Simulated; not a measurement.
# 35SiO₂–35B₂O₃–15MgO–15K₂O (mol %) glass: a cell of the computed structure

A 35SiO₂–35B₂O₃–15MgO–15K₂O (mol %) glass at 2.41 g/cm³. 92 atoms were held at 3000 K as a melt, then quenched to 300 K at 20 K/ps, with Guillot and Sator's pair potential (2007) with the boron terms of Wang and co-workers (2018), and the energy was minimised. The frame is the periodic cell; solids at its faces reach over the edge.

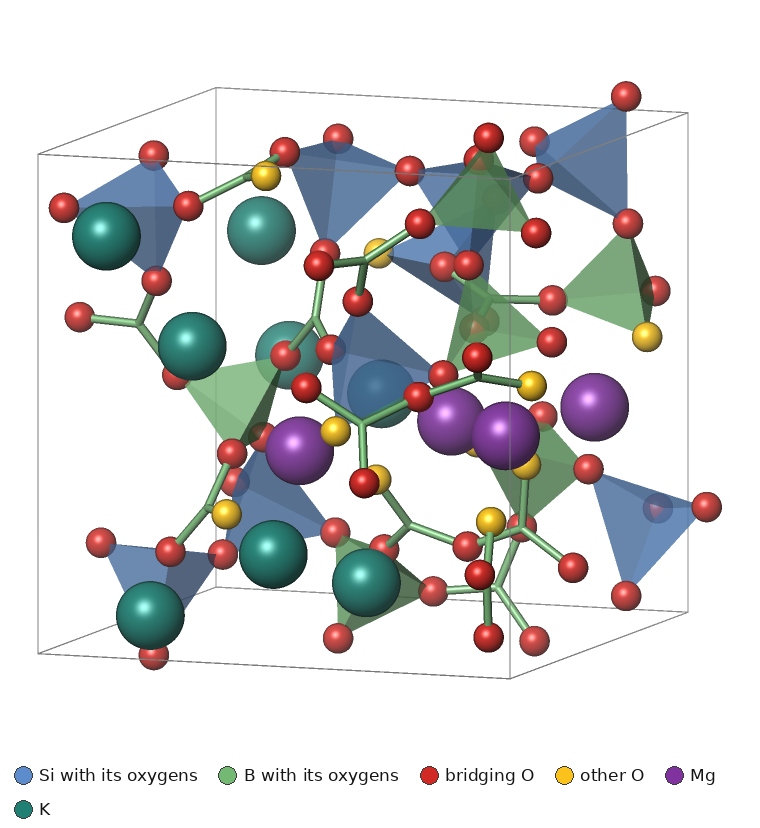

Each solid has a Si or B atom inside and that atom's oxygens at its corners; atoms with fewer than four oxygens are drawn with sticks. 43 of the 53 oxygens (red) bridge: they belong to two or more such atoms. The other 10 (yellow) don't. Neighbouring groups share one corner each, never an edge.

Run time: 16 s on 4 threads of Arm Neoverse V2, shared host (SCF and DOS, revPBE, K8Mg4Si9B18O53, 92 atoms, k-mesh 1×1×1, cutoff 420 eV).
